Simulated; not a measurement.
```xyz
7
charge 0, multiplicity 1
B    -0.4892   -0.6295   -0.5161
Si   -0.3771    1.2005   -0.2678
B     0.7344    0.0043    0.6020
H    -0.9720   -1.6288   -0.9422
H    -1.1959    2.4085   -0.0566
H     1.5731   -0.3105    1.3835
H     0.7266   -1.0445   -0.2030
```

Work out the structure from the coordinates.

Formula B2H4Si. This geometry has Cs symmetry.

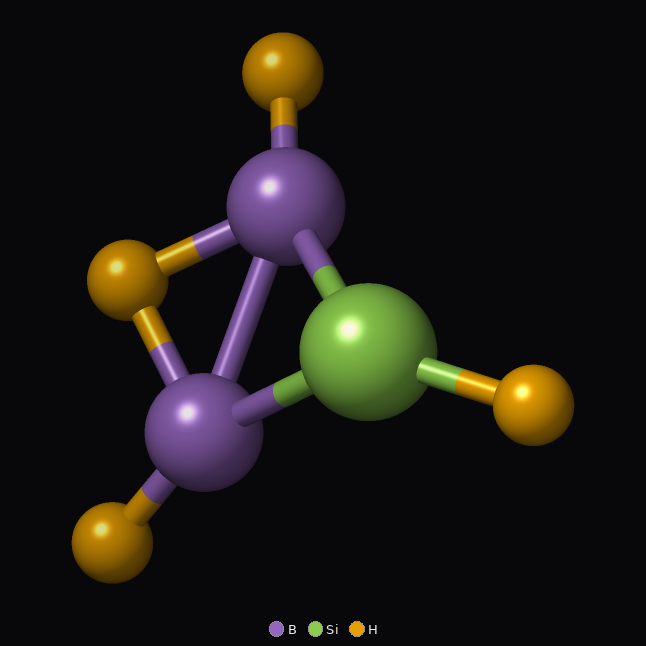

Figure made from data computed with an electronic-structure code.

The PBE-D4/def2-TZVPP run behind this (7 atoms in its input) took 1.4 s (wall time) on 2 threads of Arm Neoverse V2. The host was shared, so the time is rough. The program was a development build.
